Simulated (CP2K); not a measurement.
**BGeH5Br− (SMILES [GeH3][BH2-]Br): GFN2-xTB**

Aim: the energy change on altering one bond length of BGeH5Br− at GFN2-xTB, from 2 runs. 

The calculation is run with CP2K 2026.2.

3 further runs of the same task are left out: 1 that didn't finish, 2 set aside as unsound or not needed.

**1. The molecule**

The species is BGeH5Br− (8 atoms), meant as a singlet with charge -1. SMILES: `[GeH3][BH2-]Br`. Geometry: a GFN2-xTB relaxation, a rough one for these elements and not checked as a minimum.

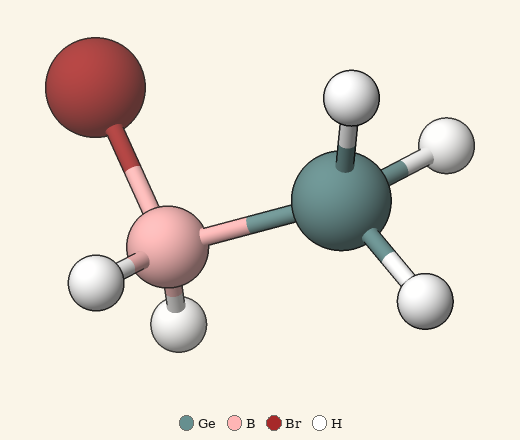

The structure, seen from a chosen angle (germanium teal, boron pink, bromine red, hydrogen white).

**2. Energy and forces at GFN2-xTB**

Contents of job.inp:

```
&FORCE_EVAL
   METHOD QS
   &DFT
      CHARGE -1
      MULTIPLICITY 1
      &QS
         METHOD XTB
         EPS_DEFAULT 1.0E-10
         &XTB
            GFN_TYPE TBLITE
            &TBLITE
               METHOD GFN2
            &END
            CHECK_ATOMIC_CHARGES F
         &END
      &END
      &POISSON
         PERIODIC NONE
         POISSON_SOLVER ANALYTIC
      &END
      &SCF
         SCF_GUESS ATOMIC
         EPS_SCF 1.0E-07
         MAX_SCF 150
         ADDED_MOS 8
         &DIAGONALIZATION
            ALGORITHM STANDARD
         &END
         &MIXING
            METHOD DIRECT_P_MIXING
            ALPHA 0.4
         &END
         &SMEAR ON
            METHOD FERMI_DIRAC
            ELECTRONIC_TEMPERATURE [K] 300
         &END
      &END
      &PRINT
         &MOMENTS
            PERIODIC F
            REFERENCE COM
            MAX_MOMENT 1
         &END
         &MO ON
            ENERGIES T
            OCCUPATION_NUMBERS T
            NDIGITS 6
            &EACH
               QS_SCF 0
            &END
            ADD_LAST NUMERIC
         &END
         &HIRSHFELD OFF
         &END
      &END
   &END
   &SUBSYS
      &CELL
         ABC [angstrom] 13.4 14 13.2
         PERIODIC NONE
      &END
      &COORD
         Ge     6.032295     7.581845     6.191820
         B      7.294775     6.011485     6.579210
         Br     8.380595     6.513175     8.194850
         H      5.035665     7.544895     5.005150
         H      6.605345     8.983315     5.897880
         H      5.019405     8.042895     7.259910
         H      6.673275     5.016685     6.841010
         H      8.050135     5.831585     5.661930
      &END
   &END
   &PRINT
      &FORCES ON
      &END
   &END
&END
&GLOBAL
   PROJECT_NAME job
   RUN_TYPE ENERGY_FORCE
   PRINT_LEVEL MEDIUM
&END
```

On the command line:

```console
$ OMP_NUM_THREADS=1 cp2k.psmp job.inp > job.out
```

The program printed:

```text
CP2K| version string:                                       CP2K version 2026.2
[...]
 GLOBAL| Method name                                                        CP2K
[...]
 GLOBAL| Run type                                                   ENERGY_FORCE
[...]
                             - Atoms:                                          8
[...]
                             - Spherical basis functions:                     27
[...]
 Number of electrons:                                                         20
[...]
  *** SCF run converged in    19 steps ***
[...]
  Fermi energy:                                                 0.02103735343297
[...]
 TB_DIPOLE| Moment [Debye]          0.78791784       0.42489972       1.21168271
 TB_DIPOLE| Derivative [a.u.]       0.00000000       0.00000000       0.00000000
[...]
 ENERGY| Total FORCE_EVAL ( QS ) energy [hartree]            -10.081802320351253
 FORCES| Atomic forces [hartree/bohr]
 FORCES|   Atom     x               y               z               |f|
 FORCES|      1 -8.76170845E-05  4.56482632E-05 -5.74862451E-05   1.14303044E-04
 FORCES|      2 -2.10026087E-05 -6.18044607E-05  5.80715063E-07   6.52781600E-05
 FORCES|      3 -1.39554435E-05  2.10955963E-05 -3.23381244E-05   4.10552418E-05
 FORCES|      4  4.79157222E-05 -3.44698871E-05  5.02541973E-05   7.75214416E-05
 FORCES|      5  3.36921577E-05  2.25472972E-05  2.07171027E-05   4.55273594E-05
 FORCES|      6  1.74988627E-05 -2.72422599E-06  2.77460426E-06   1.79256808E-05
 FORCES|      7 -2.87101497E-07 -1.41170218E-05  8.69951425E-06   1.65847605E-05
 FORCES|      8  2.37554955E-05  2.38244389E-05  6.79823598E-06   3.43240946E-05
 FORCES| Sum    -1.64324392E-17  3.02356881E-17 -4.51299154E-17
 FORCES| Total atomic force                                       5.67532480E-17
[...]
```

It took 0.46 s on 1 thread of Arm Neoverse N1, shared host; peak memory 0.14 GiB.

**3. The distorted shape at the same level**

Contents of gas.inp:

```
&GLOBAL
    PROJECT gas
    RUN_TYPE ENERGY_FORCE
    PRINT_LEVEL MEDIUM
&END GLOBAL

&FORCE_EVAL
    METHOD Quickstep
    &DFT
        CHARGE -1
        &QS
            METHOD XTB
            EPS_DEFAULT 1.0E-10
            &XTB
                GFN_TYPE TBLITE
                &TBLITE
                    METHOD GFN2
                &END TBLITE
                CHECK_ATOMIC_CHARGES F
            &END XTB
        &END QS
        &POISSON
            PERIODIC NONE
            POISSON_SOLVER ANALYTIC
        &END POISSON
        # self-consistent field
        &SCF
            SCF_GUESS ATOMIC
            EPS_SCF 1.0E-07
            MAX_SCF 150
            ADDED_MOS 8
            &DIAGONALIZATION
                ALGORITHM STANDARD
            &END DIAGONALIZATION
            &MIXING
                METHOD DIRECT_P_MIXING
                ALPHA 0.4
            &END MIXING
            &SMEAR ON
                METHOD FERMI_DIRAC
                ELECTRONIC_TEMPERATURE [K] 300
            &END SMEAR
        &END SCF
        # extra output
        &PRINT
            &MOMENTS
                PERIODIC F
                REFERENCE COM
                MAX_MOMENT 1
            &END MOMENTS
            &MO ON
                ENERGIES T
                OCCUPATION_NUMBERS T
                NDIGITS 6
                &EACH
                    QS_SCF 0
                &END EACH
                ADD_LAST NUMERIC
            &END MO
            &HIRSHFELD OFF
            &END HIRSHFELD
        &END PRINT
    &END DFT
    &SUBSYS
        # box in angstrom
        &CELL
            ABC 13.8 14.5 13.3
            PERIODIC NONE
        &END CELL
        &COORD
            Ge     6.011347     8.106676     6.174022
            B      7.715723     5.986654     6.697008
            Br     8.801543     6.488344     8.312648
            H      5.014717     8.069726     4.987352
            H      6.584397     9.508146     5.880082
            H      4.998457     8.567726     7.242112
            H      7.094223     4.991855     6.958808
            H      8.471083     5.806754     5.779728
        &END COORD
    &END SUBSYS
    &PRINT
        &FORCES ON
        &END FORCES
    &END PRINT
&END FORCE_EVAL
```

On the command line:

```console
$ OMP_NUM_THREADS=1 cp2k.psmp gas.inp > gas.out
```

The program printed:

```text
CP2K| version string:                                       CP2K version 2026.2
[...]
 GLOBAL| Method name                                                        CP2K
[...]
 GLOBAL| Run type                                                   ENERGY_FORCE
[...]
                             - Atoms:                                          8
[...]
                             - Spherical basis functions:                     27
[...]
 Number of electrons:                                                         20
[...]
  *** SCF run converged in    22 steps ***
[...]
  Fermi energy:                                                -0.09102901838880
[...]
 TB_DIPOLE| Moment [Debye]          1.70129827      -0.63300258       1.54592426
 TB_DIPOLE| Derivative [a.u.]       0.00000000       0.00000000       0.00000000
[...]
 ENERGY| Total FORCE_EVAL ( QS ) energy [hartree]            -10.043960744362538
 FORCES| Atomic forces [hartree/bohr]
 FORCES|   Atom     x               y               z               |f|
 FORCES|      1  2.72564570E-02 -3.44067668E-02  8.02952384E-03   4.46230131E-02
 FORCES|      2 -5.54454513E-04  6.66251144E-03  4.05088083E-03   7.81703998E-03
 FORCES|      3 -8.19681990E-03  7.77281935E-04 -9.06987045E-03   1.22496765E-02
 FORCES|      4 -2.50992712E-03  1.26551980E-03 -2.03081662E-03   3.46777892E-03
 FORCES|      5 -5.15722877E-05  3.63250728E-03 -1.12277700E-03   3.80241989E-03
 FORCES|      6 -2.97770381E-03  1.88567498E-03  1.36063736E-03   3.77807149E-03
 FORCES|      7 -5.34641057E-03  1.07595057E-02 -1.59554315E-03   1.21201001E-02
 FORCES|      8 -7.61956883E-03  9.42376568E-03  3.77965195E-04   1.21246875E-02
 FORCES| Sum     2.60208521E-17  9.19403442E-17  4.06575815E-17
 FORCES| Total atomic force                                       1.03841950E-16
[...]
```

Run time: 0.46 s. Hardware: 1 thread of Arm Neoverse N1, shared host; peak memory 0.14 GiB.

**4. What came out**

At GFN2-xTB:

| quantity | value |
| --- | --- |
| first shape: total energy | -10.08180 Eh |
| first shape: HOMO energy | -5.61 eV |
| first shape: LUMO energy | 1.47 eV |
| first shape: HOMO–LUMO gap | 7.08 eV |
| first shape: largest force on an atom | 0.006 eV/Å |
| distorted shape: total energy | -10.04396 Eh |
| distorted shape: HOMO energy | -5.20 eV |
| distorted shape: LUMO energy | -1.58 eV |
| distorted shape: HOMO–LUMO gap | 3.62 eV |
| distorted shape: largest force on an atom | 2.295 eV/Å |
| energy change with the Ge1–B2 bond stretched from 2.052 to 2.770 Å | 1.030 eV |

With the Ge1–B2 bond stretched from 2.052 to 2.770 Å the energy rises by 1.03 eV (24 kcal/mol).
